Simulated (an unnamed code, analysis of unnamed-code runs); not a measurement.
**V_O-V_O (F2 centre) in SiO2 (P3_121), charge +1**

Aim: the structure, spin and electronic states of V_O-V_O (F2 centre) in SiO2 (P3_121) with charge +1. The model is a cell of 72 host atoms with 2 O taken out.

Calculated with the unnamed code; plane-wave PAW DFT, LDA; relaxation and single points of a defect supercell at fixed charge in a uniform background.

### 1. Starting point

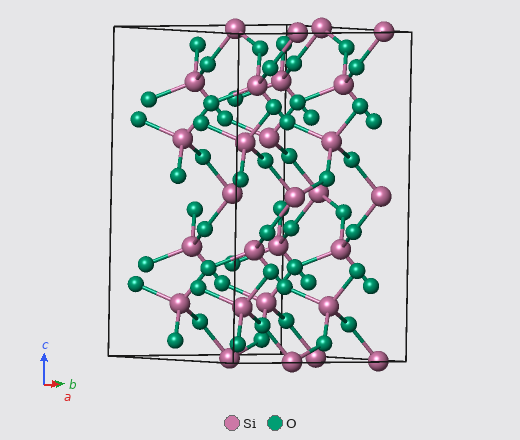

The starting structure, seen slightly off an axis (silicon pink, oxygen teal). Some periodic images of atoms are drawn too.

The cell holds 70 atoms: 24 Si and 46 O. Its edges and angles: a = 9.736 Å, b = 9.736 Å, c = 10.733 Å, α = 90.0°, β = 90.0°, γ = 120.0°. It derives from SiO2 (space group P3_121). Nearest the centre at fractional (0.360, 0.360, 0.500): Si11 at 0.90 Å, O6 at 2.26 Å, O12 at 2.26 Å, Si26 at 2.88 Å, Si36 at 2.88 Å, O51 at 3.12 Å, O21 at 3.12 Å, O65 at 3.31 Å. The cell carries charge +1.

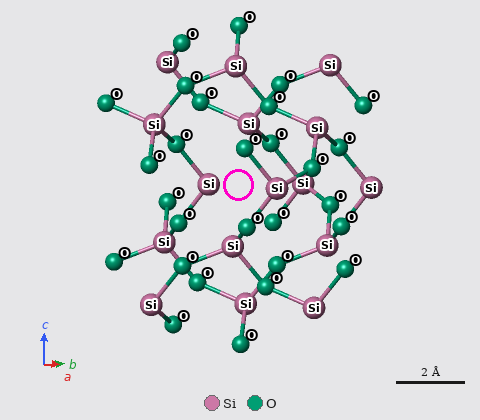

The atoms within 5 Å of the centre. A ring marks the centre wherever it is empty.

Structure file:

```xyz
70
Lattice="9.7358 0.0000 0.0000 -4.8679 8.4314 0.0000 0.0000 0.0000 10.7330" Properties=species:S:1:pos:R:3 pbc="T T T"
Si    2.2631    0.0000    1.7888
Si   -1.1316    1.9599    3.5777
Si    1.3024    2.2558    0.0000
O     1.3305    1.1629    1.1859
O     3.1955    0.5708    2.9747
O     0.3419    1.7337    4.1806
O    -1.1034    3.0528    2.3918
O     0.7616    3.6449    0.6029
Si    2.2631    0.0000    7.1553
Si   -1.1316    1.9599    8.9441
Si    1.3024    2.2558    5.3665
O     1.3305    1.1629    6.5524
O     3.1955    0.5708    8.3412
O     2.7758    2.4820   10.1300
O     0.3419    1.7337    9.5471
O    -1.1034    3.0528    7.7582
Si   -0.1708    4.2157    1.7888
Si   -3.5655    6.1756    3.5777
Si   -1.1316    6.4715    0.0000
O    -1.1034    5.3786    1.1859
O     0.7616    4.7865    2.9747
O     0.3419    6.6977    4.7635
O    -2.0921    5.9494    4.1806
O    -3.5374    7.2685    2.3918
O    -1.6724    7.8606    0.6029
Si   -0.1708    4.2157    7.1553
Si   -3.5655    6.1756    8.9441
Si   -1.1316    6.4715    5.3665
O    -1.1034    5.3786    6.5524
O     0.7616    4.7865    8.3412
O     0.3419    6.6977   10.1300
O    -2.0921    5.9494    9.5471
O    -3.5374    7.2685    7.7582
O    -1.6724    7.8606    5.9694
Si    7.1310    0.0000    1.7888
Si    3.7363    1.9599    3.5777
Si    6.1703    2.2558    0.0000
O     6.1984    1.1629    1.1859
O     8.0634    0.5708    2.9747
O     7.6437    2.4820    4.7635
O     5.2097    1.7337    4.1806
O     3.7644    3.0528    2.3918
O     5.6295    3.6449    0.6029
Si    7.1310    0.0000    7.1553
Si    3.7363    1.9599    8.9441
Si    6.1703    2.2558    5.3665
O     6.1984    1.1629    6.5524
O     8.0634    0.5708    8.3412
O     7.6437    2.4820   10.1300
O     5.2097    1.7337    9.5471
O     3.7644    3.0528    7.7582
O     5.6295    3.6449    5.9694
Si    4.6971    4.2157    1.7888
Si    1.3024    6.1756    3.5777
Si    3.7363    6.4715    0.0000
O     3.7644    5.3786    1.1859
O     5.6295    4.7865    2.9747
O     5.2097    6.6977    4.7635
O     2.7758    5.9494    4.1806
O     1.3305    7.2685    2.3918
O     3.1955    7.8606    0.6029
Si    4.6971    4.2157    7.1553
Si    1.3024    6.1756    8.9441
Si    3.7363    6.4715    5.3665
O     3.7644    5.3786    6.5524
O     5.6295    4.7865    8.3412
O     5.2097    6.6977   10.1300
O     2.7758    5.9494    9.5471
O     1.3305    7.2685    7.7582
O     3.1955    7.8606    5.9694
```

Screening for the image-charge correction: ε∞ = (2.48, 2.48, 2.52), ε0 = (4.62, 4.62, 4.84), from a response run on this crystal (DFPT, PBEsol) at that run's own cell.

The cell's shortest repeat is 9.7 Å.

The run is spin-polarised, with the moment locked to 1 μB.

### 2. Relaxing the atoms, LDA

Random displacements of about 0.05 Å break the site symmetry at the start, so that the relaxation can reach a distorted minimum if there is one. Forces are taken at the zone centre alone. The cell holds 1 electron fewer than the neutral one, with a uniform background that keeps it neutral on the whole. The electron count is odd, so at least one spin is unpaired; this run locks the moment at 1 μB.

qp1_M1.relax_smeared/input.yaml reads:

```yaml
crystal:
  lattice:
    - [4.86787855, 0.0, 0.0]
    - [-2.43393927, 4.21570649, 0.0]
    - [0.0, 0.0, 5.36648078]
  atoms:
    - { symbol: Si, position: [0.46491166, 0.0, 0.33333333] }
    - { symbol: Si, position: [0.0, 0.46491166, 0.66666667] }
    - { symbol: Si, position: [0.53508834, 0.53508834, 0.0] }
    - { symbol: O, position: [0.41124689, 0.27585145, 0.22098078] }
    - { symbol: O, position: [0.72414855, 0.13539543, 0.55431411] }
    - { symbol: O, position: [0.86460457, 0.58875311, 0.88764744] }
    - { symbol: O, position: [0.27585145, 0.41124689, 0.77901922] }
    - { symbol: O, position: [0.13539543, 0.72414855, 0.44568589] }
    - { symbol: O, position: [0.58875311, 0.86460457, 0.11235256] }
  supercell: [2, 2, 2]
  defects: [{ vacancy: 17 }, { vacancy: 5 }]
total_charge: 1
basis:
  ecutwfc: 420
  xc_grid: 2
hamiltonian:
  xc: lda
kpoints:
  mp_grid: { grid: [1, 1, 1] }
magnetization:
  spin_polarized: true
  initial_magnetization: 1
  spin_locking: { lock_magnetization: hard }
scf:
  occupations: { method: fermi_dirac, width: 0.01 }
  max_iter: 60
output:
  forces: true
  charged_corrections:
    epsilon: [2.48, 2.48, 2.52]
    static_epsilon: [4.62, 4.62, 4.84]
    defect_position: [0.360272, 0.360272, 0.5]
relax:
  f_tol: 0.01
  max_steps: 80
  random_displacement: { amplitude: 0.05, seed: 826 }
checkpoint:
  write: "../qp1_M1.relax_smeared.run"
  compress: false
  write_wavefunctions: true
  write_every: 100000
```

Launch:

```
dft run input.yaml --threads 4 --pin off --max-ram 14131MiB --backend cpu --events-out ev --progress --plain --runs-dir out
```

Numbers of over 12 decimals in the logs are rounded to 6 here.

Output:

```text
[... repeated set-up lines and file paths are left out, and long positions are rounded to six places ...]
Engine: dft, aarch64-unknown-linux-gnu
Pseudopotentials: kind: paw
Pseudopotential: Si, paw, valence charge 4, recommended cutoff 420 eV (normal), Si.paw
Pseudopotential: O, paw, valence charge 6, recommended cutoff 420 eV (normal), O.paw
Functional definition: SPW92
  exchange = slater_x
  correlation = pw_c
Crystal: 70 atoms, lattice volume = 881.028 Å³
Basis set: ecut = 420 eV, 17231 PW (Γ), exchange–correlation on 144×144×144 points (8 copies of the dense FFT grid, shifted against one another)
Bands: 256, of which v1, the nominal top of the filled ones, is band 186 counted from 1 (185 counted from 0)
Symmetry: 1 space group operations
k-points: 1
Non-local potential: Si, projectors of the file, l = 0: 2, l = 1: 2, l = 2: 2
Non-local potential: O, projectors of the file, l = 0: 2, l = 1: 2, l = 2: 1
PAW form: soft (Blöchl's): semilocal exchange-correlation on the pseudo side does not see the compensation charge
PAW frozen core: Si, regenerated for the run's functional, and the local potential with it (the file was generated under x = pbe(κ = 0.804, μ = 0.219515), c = pbe(β = 0.066725))
PAW frozen core: O, regenerated for the run's functional, and the local potential with it (the file was generated under x = pbe(κ = 0.804, μ = 0.219515), c = pbe(β = 0.066725))
PAW one-centre angular grid: Si, 110 points (default); XC on 64 Gauss nodes
PAW one-centre angular grid: O, 110 points (default); XC on 64 Gauss nodes
Initial density: superposition of atomic densities (chi_scale 0.1, normalization cell, long waves kept (reshape's long-wave potential 0.34 eV rms))
Starting moments: Σ|m| = 1 μB on 70 of 70 sites
Initial wavefunctions: pseudopotential atomic-orbital guess
Functional: x = slater, c = lda
SCF iter   1: F=—  HF=-40269.359297 eV  |F-HF|=—  |Δ(HF+E_count)|=         —  Δρ=6.42e-2 (↑6.30e-2 ↓6.42e-2)  dr2=1.30e2  dr2_m=8.35e-2  M=1.000 μB ∫|m|=1.046 μB  β_m=0.30  ethr=3.10e-3  ⟨swp⟩=6.0  Hψ=2288  notcnv=0  defer=44
preconditioner: auto → Resta (q_TF=auto, 2.362 Å⁻¹)  ε∞=2.9  [insulator: Δε(μ)=1.839 eV  Ē_g=17.679 eV  σ=0.010 eV  W_gap=1.00  n_scr=212 (ndim 8)  ℏωp=24.1 eV  f_vac=0.004  D(μ)=0.00/eV (n_scr^D=0)  ε∞_Penn≈2.9]
spin=Collinear: Resta preconditioning applied to the charge; magnetization (m = ρ↑ − ρ↓) channel mixes plain (no charge-response kernel on spin).
SCF iter   2: F=—  HF=-40236.576492 eV  |F-HF|=—  |Δ(HF+E_count)|=    3.28e1  Δρ=2.93e-2 (↑2.86e-2 ↓2.93e-2)  dr2=2.71e1  dr2_m=4.25e-2  M=1.000 μB ∫|m|=1.039 μB  β_m=0.41  ethr=3.10e-3  ⟨swp⟩=3.0  Hψ=983  notcnv=0  defer=130
SCF iter   3: F=—  HF=-40229.202087 eV  |F-HF|=—  |Δ(HF+E_count)|=    7.37e0  Δρ=1.27e-2 (↑1.27e-2 ↓1.27e-2)  dr2=2.75e0  dr2_m=9.29e-3  M=1.000 μB ∫|m|=1.045 μB  β_m=0.67  ethr=3.10e-3  ⟨swp⟩=2.5  Hψ=883  notcnv=0  defer=130
SCF iter   4: F=—  HF=-40228.557688 eV  |F-HF|=—  |Δ(HF+E_count)|=   6.44e-1  Δρ=1.18e-3 (↑1.16e-3 ↓1.18e-3)  dr2=5.08e-2  dr2_m=1.57e-4  M=1.000 μB ∫|m|=1.066 μB  β_m=0.70  ethr=7.42e-4  ⟨swp⟩=3.0  Hψ=868  notcnv=0  defer=130
SCF iter   5: F=—  HF=-40228.560100 eV  |F-HF|=—  |Δ(HF+E_count)|=   2.41e-3  Δρ=5.76e-4 (↑5.69e-4 ↓5.76e-4)  dr2=8.87e-3  dr2_m=3.57e-5  M=1.000 μB ∫|m|=1.069 μB  β_m=0.74  ethr=1.37e-5  ⟨swp⟩=3.0  Hψ=755  notcnv=0  defer=130
SCF iter   6: F=—  HF=-40228.561470 eV  |F-HF|=—  |Δ(HF+E_count)|=   1.37e-3  Δρ=2.68e-4 (↑2.66e-4 ↓2.68e-4)  dr2=1.83e-3  dr2_m=4.82e-6  M=1.000 μB ∫|m|=1.071 μB  β_m=0.71  ethr=2.39e-6  ⟨swp⟩=2.0  Hψ=764  notcnv=0  defer=130
SCF iter   7: F=—  HF=-40228.561724 eV  |F-HF|=—  |Δ(HF+E_count)|=   2.55e-4  Δρ=5.16e-5 (↑5.11e-5 ↓5.16e-5)  dr2=8.50e-5  dr2_m=4.17e-7  M=1.000 μB ∫|m|=1.071 μB  β_m=0.80  ethr=4.94e-7  ⟨swp⟩=2.0  Hψ=794  notcnv=0  defer=130
SCF iter   8: F=—  HF=-40228.561769 eV  |F-HF|=—  |Δ(HF+E_count)|=   4.45e-5  Δρ=3.49e-5 (↑3.40e-5 ↓3.49e-5)  dr2=3.15e-5  dr2_m=3.18e-8  M=1.000 μB ∫|m|=1.071 μB  β_m=0.67  ethr=2.29e-8  ⟨swp⟩=2.0  Hψ=856  notcnv=0  defer=130
SCF iter   9: F=-40228.561765 eV  HF=-40228.561764 eV  |F-HF|=4.63e-7  |Δ(HF+E_count)|=   4.80e-6  Δρ=5.56e-6 (↑5.56e-6 ↓5.54e-6)  dr2=8.97e-7  dr2_m=2.39e-9  M=1.000 μB ∫|m|=1.072 μB  ethr=6.74e-10  ⟨swp⟩=3.0  Hψ=1681  notcnv=0
SCF 1 converged in 9 iterations: F = -40228.561765 eV  dr2 = 8.97e-7
  greatest PAW one-centre occupation: 0.867 electrons in one spin orbital (limit 2), on the O atom at site 11 (counted from 0), in its partial waves of l = 0
relax step   1: F+E_penalty+E_count = -40228.56176464 eV  Δ(F+E_penalty+E_count) = +0.000e0 eV  max|allowed force component| = 4.302e0 eV/Å  Δτ_max = 0.0000 Å  (9 SCF iters, dr2 threshold 2.50e-6 eV, accepted)
[... the SCF cycles and remarks between the steps are left out from here to the last step ...]
relax step   2: F+E_penalty+E_count = -40230.67040596 eV  Δ(F+E_penalty+E_count) = -2.109e0 eV  max|allowed force component| = 2.745e0 eV/Å  Δτ_max = 0.0834 Å  (6 SCF iters, dr2 threshold 1.00e-4 eV, accepted)
relax step   3: F+E_penalty+E_count = -40232.31903668 eV  Δ(F+E_penalty+E_count) = -1.649e0 eV  max|allowed force component| = 6.976e-1 eV/Å  Δτ_max = 0.2000 Å  (6 SCF iters, dr2 threshold 1.00e-4 eV, accepted)
relax step   4: F+E_penalty+E_count = -40232.45044809 eV  Δ(F+E_penalty+E_count) = -1.314e-1 eV  max|allowed force component| = 2.386e-1 eV/Å  Δτ_max = 0.0979 Å  (6 SCF iters, dr2 threshold 3.14e-5 eV, accepted)
relax step   5: F+E_penalty+E_count = -40232.57981439 eV  Δ(F+E_penalty+E_count) = -1.294e-1 eV  max|allowed force component| = 2.581e-1 eV/Å  Δτ_max = 0.2000 Å  (8 SCF iters, dr2 threshold 3.68e-6 eV, accepted)
relax step   6: F+E_penalty+E_count = -40232.67396851 eV  Δ(F+E_penalty+E_count) = -9.415e-2 eV  max|allowed force component| = 1.283e-1 eV/Å  Δτ_max = 0.2000 Å  (8 SCF iters, dr2 threshold 7.79e-6 eV, accepted)
relax step   7: F+E_penalty+E_count = -40232.68318707 eV  Δ(F+E_penalty+E_count) = -9.219e-3 eV  max|allowed force component| = 1.640e-1 eV/Å  Δτ_max = 0.2000 Å  (8 SCF iters, dr2 threshold 4.06e-6 eV, accepted)
relax step   8: F+E_penalty+E_count = -40232.69746293 eV  Δ(F+E_penalty+E_count) = -1.428e-2 eV  max|allowed force component| = 9.135e-2 eV/Å  Δτ_max = 0.0979 Å  (7 SCF iters, dr2 threshold 6.64e-6 eV, accepted)
relax step   9: F+E_penalty+E_count = -40232.69530337 eV  Δ(F+E_penalty+E_count) = +2.160e-3 eV  max|allowed force component| = 2.274e-1 eV/Å  Δτ_max = 0.0378 Å  (7 SCF iters, dr2 threshold 2.59e-6 eV, rejected (line search))
relax step  10: F+E_penalty+E_count = -40232.70100960 eV  Δ(F+E_penalty+E_count) = -3.547e-3 eV  max|allowed force component| = 4.348e-2 eV/Å  Δτ_max = 0.0188 Å  (8 SCF iters, accepted)
relax step  11: F+E_penalty+E_count = -40232.70323490 eV  Δ(F+E_penalty+E_count) = -2.225e-3 eV  max|allowed force component| = 4.017e-2 eV/Å  Δτ_max = 0.0306 Å  (7 SCF iters, dr2 threshold 4.28e-7 eV, accepted)
relax step  12: F+E_penalty+E_count = -40232.70335041 eV  Δ(F+E_penalty+E_count) = -1.155e-4 eV  max|allowed force component| = 1.070e-1 eV/Å  Δτ_max = 0.0368 Å  (7 SCF iters, dr2 threshold 3.66e-7 eV, accepted)
relax step  13: F+E_penalty+E_count = -40232.70410403 eV  Δ(F+E_penalty+E_count) = -7.536e-4 eV  max|allowed force component| = 9.638e-2 eV/Å  Δτ_max = 0.0257 Å  (5 SCF iters, dr2 threshold 9.78e-6 eV, accepted)
relax step  14: F+E_penalty+E_count = -40232.70407507 eV  Δ(F+E_penalty+E_count) = +2.896e-5 eV  max|allowed force component| = 2.613e-2 eV/Å  Δτ_max = 0.0264 Å  (5 SCF iters, dr2 threshold 7.53e-6 eV, rejected (line search))
relax step  15: F+E_penalty+E_count = -40232.70410443 eV  Δ(F+E_penalty+E_count) = -4.034e-7 eV  max|allowed force component| = 9.603e-2 eV/Å  Δτ_max = 0.0000 Å  (8 SCF iters, accepted)
relax step  16: F+E_penalty+E_count = -40232.70397551 eV  Δ(F+E_penalty+E_count) = +1.289e-4 eV  max|allowed force component| = 2.795e-2 eV/Å  Δτ_max = 0.0266 Å  (5 SCF iters, dr2 threshold 7.48e-6 eV, rejected (line search))
SCF iter   1: F=—  HF=-40232.709909 eV  |F-HF|=—  |Δ(HF+E_count)|=         —  Δρ=8.22e-4 (↑8.04e-4 ↓8.22e-4)  dr2=1.42e-2  dr2_m=8.83e-5  M=1.000 μB ∫|m|=1.039 μB  β_m=0.30  ethr=4.19e-5  ⟨swp⟩=5.5  Hψ=1435  notcnv=0  defer=132
SCF iter   2: F=—  HF=-40232.707357 eV  |F-HF|=—  |Δ(HF+E_count)|=   2.55e-3  Δρ=5.92e-4 (↑5.80e-4 ↓5.92e-4)  dr2=7.46e-3  dr2_m=4.62e-5  M=1.000 μB ∫|m|=1.039 μB  β_m=0.65  ethr=3.84e-6  ⟨swp⟩=1.0  Hψ=590  notcnv=0  defer=132
SCF iter   3: F=—  HF=-40232.704767 eV  |F-HF|=—  |Δ(HF+E_count)|=   2.59e-3  Δρ=9.73e-5 (↑9.65e-5 ↓9.73e-5)  dr2=1.72e-4  dr2_m=1.63e-7  M=1.000 μB ∫|m|=1.039 μB  β_m=0.70  ethr=2.01e-6  ⟨swp⟩=2.0  Hψ=668  notcnv=0  defer=132
SCF iter   4: F=—  HF=-40232.704728 eV  |F-HF|=—  |Δ(HF+E_count)|=   3.90e-5  Δρ=3.31e-5 (↑3.28e-5 ↓3.31e-5)  dr2=2.04e-5  dr2_m=3.17e-8  M=1.000 μB ∫|m|=1.039 μB  β_m=0.73  ethr=4.64e-8  ⟨swp⟩=2.0  Hψ=751  notcnv=0  defer=132
SCF iter   5: F=—  HF=-40232.704964 eV  |F-HF|=—  |Δ(HF+E_count)|=   2.37e-4  Δρ=9.89e-6 (↑9.79e-6 ↓9.89e-6)  dr2=2.94e-6  dr2_m=4.55e-9  M=1.000 μB ∫|m|=1.039 μB  β_m=0.70  ethr=5.50e-9  ⟨swp⟩=2.5  Hψ=728  notcnv=0  defer=132
SCF iter   6: F=—  HF=-40232.704964 eV  |F-HF|=—  |Δ(HF+E_count)|=   4.69e-7  Δρ=4.72e-6 (↑4.61e-6 ↓4.72e-6)  dr2=6.03e-7  dr2_m=1.10e-9  M=1.000 μB ∫|m|=1.039 μB  β_m=0.73  ethr=7.93e-10  ⟨swp⟩=2.0  Hψ=699  notcnv=0  defer=132
SCF iter   7: F=-40232.704964 eV  HF=-40232.704964 eV  |F-HF|=1.29e-8  |Δ(HF+E_count)|=   1.02e-7  Δρ=1.66e-6 (↑1.63e-6 ↓1.66e-6)  dr2=7.52e-8  dr2_m=2.30e-10  M=1.000 μB ∫|m|=1.039 μB  ethr=2.70e-11  ⟨swp⟩=2.0  Hψ=1617  notcnv=0
SCF 17 converged in 7 iterations: F = -40232.704964 eV  dr2 = 7.52e-8
relax step  17: F+E_penalty+E_count = -40232.70496391 eV  Δ(F+E_penalty+E_count) = -8.595e-4 eV  max|allowed force component| = 9.501e-3 eV/Å  Δτ_max = 0.0133 Å  (7 SCF iters, accepted)
NSCF: frozen V_eff on 1 k-points
the band table was solved once a step of the walk had ended and its energy, with any forces and stress, was formed, with the checks that follow a solve (2459 applications of the Hamiltonian). They found nothing against the state; [...]
SCF converged after 7 iterations
Stability checked in part: among states of this total moment the steps that led to this state did not find it unstable. No probe was made; neither looks for a lower state of another moment (fixed_total_moment; see scf.lower_state_search)
Magnetization: 1.0000 μB (186.0000 up, 185.0000 down)
Absolute magnetization: 1.0421 μB (∫|ρ↑−ρ↓|, with the PAW one-centre terms)
Spin contamination: 0.0014 ħ² per cell (⟨S²⟩ above its minimum at these occupations)
Per-site moments (μB) at R_I (Å): [(0.000512353, 0.660369), (0.000735617, 0.659014), (-8.080078542865778e-8, 0.662110), [... 67 left out ...]
Free energy (F): -40232.704964 eV
Harris-Foulkes:  -40232.704964 eV  (|F-HF|=1.29e-8)
Internal energy: -40232.704964 eV  (E = F + TS)
E sigma→0 (E₀):  -40232.704964 eV
Fermi energy:    3.746307 (↑ 5.352930, ↓ 3.197973) eV
--- Per-component energies (eV) ---
  E_band       = -1644.659335
  E_kinetic    = 9238.904061
  E_local      = -22896.362364  (includes V_loc(G=0)·N_el)
  E_nonlocal   = 2911.678266
  E_hartree    = 8185.048262
  E_xc         = -4663.870656
  E_vxc        = -5439.793599  (∫ρ·V_xc dr)
  E_paw        = -18494.090452  (= ΣΔE_a)
  E_vpaw       = -1829.309242  (= ΣTr[D̂ρ^β])
  E_aug_tail   = 0.121821  (compensation charges beyond the density's cutoff)
  E_ewald      = -14520.616227
  E_core_change = 6.482326  (= ΣΔE_core)
  E_smearing   = -0.000000  (= −TS)
  E_closure    = 0.000000  (closes the sum)
  E_deformation_potential = 12.026550  (in the stress; not in F)
  Σ components = -40232.704964   (vs F -40232.704964, Δ=0.00e0)
--- Forces (eV/Å), atoms counted from 1 ---
  atom   1  Si     0.00142170     0.00307264     0.00427422
  atom   2  Si     0.00754238    -0.00198055     0.00262448
  [... 3 atoms left out ...]
  atom   6  O      0.00371186     0.00222873    -0.00046143
  [... 4 atoms left out ...]
  atom  11  Si    -0.00376163    -0.00842496    -0.00511529
  atom  12  O      0.00004653     0.00621509    -0.00433710
  [... 8 atoms left out ...]
  atom  21  O     -0.00089559    -0.00067912    -0.00031364
  [... 4 atoms left out ...]
  atom  26  Si    -0.00899393     0.00841731     0.00950100
  [... 9 atoms left out ...]
  atom  36  Si     0.00337240    -0.00502765     0.00185207
  [... 14 atoms left out ...]
  atom  51  O     -0.00285507    -0.00135578    -0.00086719
  [... 7 atoms left out ...]
  atom  59  O      0.00150472     0.00157692    -0.00053063
  [... 5 atoms left out ...]
  atom  65  O      0.00053954    -0.00015841     0.00201824
  [... 5 atoms left out ...]
  max |Σ_I F_I| component: 3.37e-5 eV/Å
--- Charged-cell corrections in eV (Makov–Payne, q = +1.000 e, ε = [4.620, 4.620, 4.840]) ---
  F (periodic)     = -40232.704964  (uncorrected; the corrections below are reported, never added to it)
  E_corr1          = +0.454494  (monopole, q²α_M/2ε̄L, of the cell on which ε is isotropic)
  F Makov-Payne    = -40232.250470  (F + E_corr1; no measured alignment; for a localised charge, not one spread in a band: unchecked)
  no potential alignment in this run, which stands beside a crystal: run the host's input off dft write-host-input, and read the two finished runs by dft place-levels (neither reads a slab, a wire or a sheet, whose cell leaves a vacuum)
--- Band table (eV) ---
  k-point 0 ↑: bands = ["-16.8801", "-16.4984", "-16.4026", "-16.3926", [... 248 left out ...] "13.8163", "13.8643", "13.8903", "13.9478"]
  k-point 0 ↓: bands = ["-16.8661", "-16.4612", "-16.3890", "-16.3840", [... 248 left out ...] "13.8284", "13.8799", "13.8991", "13.9597"]
--- Relaxed structure (17 steps of the walk, 14 accepted, 0 SCFs on fresh bases) ---
  F+E_penalty+E_count = -40232.70496391 eV   max|allowed force component| = 9.501e-3 eV/Å
  atoms:
    - { symbol: Si, position: [0.228519, -0.005040, 0.165974] }
    - { symbol: Si, position: [-0.013580, 0.236516, 0.331172] }
    [... 3 atoms left out ...]
    - { symbol: O, position: [0.123033, 0.230310, 0.413480] }
    [... 4 atoms left out ...]
    - { symbol: Si, position: [0.265122, 0.277146, 0.510071] }
    - { symbol: O, position: [0.235411, 0.123783, 0.586357] }
    [... 8 atoms left out ...]
    - { symbol: O, position: [0.367303, 0.570876, 0.276375] }
    [... 4 atoms left out ...]
    - { symbol: Si, position: [0.246796, 0.467782, 0.655050] }
    [... 9 atoms left out ...]
    - { symbol: Si, position: [0.471666, 0.244886, 0.340758] }
    [... 14 atoms left out ...]
    - { symbol: O, position: [0.570749, 0.367547, 0.723997] }
    [... 7 atoms left out ...]
    - { symbol: O, position: [0.640778, 0.710017, 0.390786] }
    [... 5 atoms left out ...]
    - { symbol: O, position: [0.707941, 0.641346, 0.609249] }
    [... 5 atoms left out ...]
```

Elapsed: 2.6 min, on 4 threads of Arm Neoverse V1, shared host; peak memory 1.5 GiB; 10 min of CPU time.

[end of part 1 of 2]

[Logs are printed without paths, hosts, clocks, repeated set-up lines and the standing remarks that a program may print on its own settings, such as how far it seeks lower states.]

[Hosts, paths, dates, database ids (printed as entryN), source tags and the programs' standing remarks are cut or masked in the printed files.]

[A defect's name tells the site on which it was built; relaxed atoms can leave that site.]

[For some hosts the program warned that the k-mesh of the response run may be too coarse for force constants and the static dielectric constant; such warnings are not shown here.]
